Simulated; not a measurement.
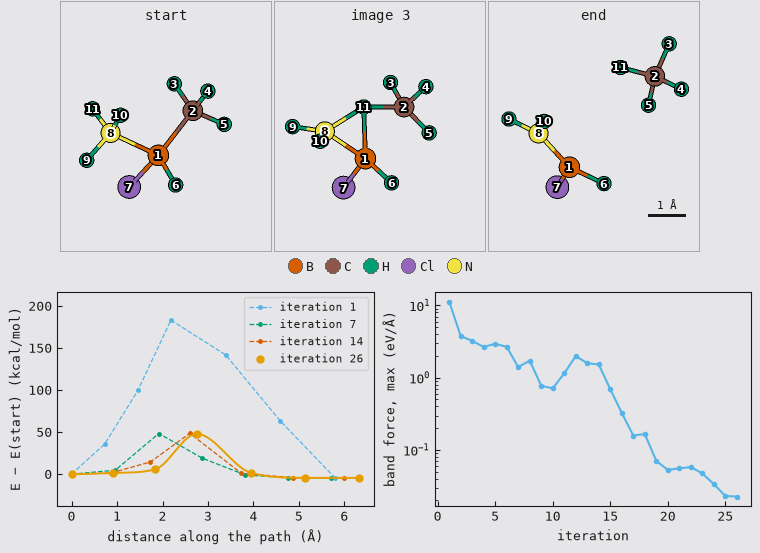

A search for the minimum-energy path of CH7BClN by the nudged elastic band. Images are numbered from 0 (start) to 6 (end). The plot follows the band through its iterations. A ball-and-stick model, seen at a tilt.

Theory: RKS PBE0-D4/6-31G*. Set-up: 5 movable images; climbing image; force threshold 0.03 eV/Å; iteration limit 60; starting path through a guess of the saddle point.

How did the profile develop, and is the result final?

Answer. The result is final at these settings. The band converged in 26 iterations. The largest component of the band force went from 11 to 0.023 eV/Å. The climbing image converged on the top of the path. Its vibrational analysis gives one imaginary mode (1431i cm⁻¹), as a transition state must have. The first iteration put the highest image at 183.1 kcal/mol. Forward barrier 47.8 kcal/mol, backward barrier 52.3 kcal/mol, with image 3 at the top; the reaction energy is −4.5 kcal/mol.

Wall times: PBE0-D4/6-31G* vibrational analysis, 67 s; PBE0-D4/6-31G* path search (11 atoms), 3 min. They ran on one thread of AMD EPYC 9R45 (Zen 5). This isn't a like-for-like benchmark. The hosts were shared, and the program was a development build.
